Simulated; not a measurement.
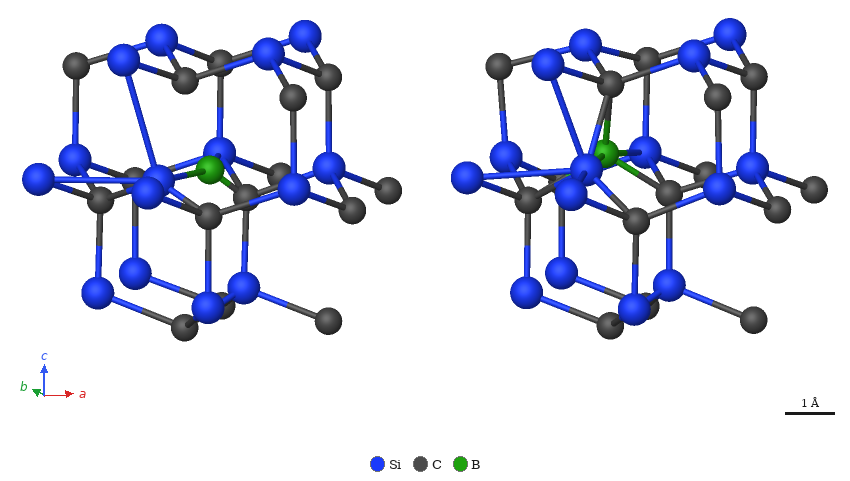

Two geometries of a defect cell of composition Si$_{128}$C$_{128}$B (cell charge −1), drawn at one scale. One is the start of a relaxation, the other its converged end. The picture is a ball-and-stick view of the atoms within 4.2 Å of the atom that moves most (axes of the cell of the calculation (origin shifted)), seen slightly off an axis.

These are results of an electronic-structure code, DFT, PBEsol, PAW, plane waves, not measurements. (plane-wave cutoff 420 eV; k-point mesh 1 × 1 × 1; mesh shifted by (0.25, 0.25, 0.25); no spin polarisation; atoms relaxed in a fixed cell; force threshold 0.03 eV/Å; at most 80 steps)

Question: Which geometry has the lower energy?

Answer: The right one is the relaxed one. The energy falls by 17.272 eV per cell of the calculation in 10 geometry steps. The largest force component goes from 35 to 0.018 eV/Å. The largest move is that of the B atom, 0.70 Å along [−3 2 1]. By element the largest moves are B 0.70 Å, C 0.27 Å, Si 0.26 Å. The cell doesn't change. Near-neighbour distances that change, for instance: B–Si 3.014 → 2.321 Å, B–Si 2.439 → 3.040 Å, B–C 1.049 → 1.612 Å, B–Si 2.861 → 2.298 Å. Bond angles that change, for instance: C–Si–B 95.3° → 122.1°, Si–B–C 132.9° → 109.6°, C–Si–B 135.6° → 154.2°. The run took 27 s on 1 × NVIDIA GB200 with 8 threads of Arm Neoverse-V2, peak memory 2.8 GiB.

Limits of the set-up: the cell is charged, on a uniform background, and energies carry no finite-size correction.
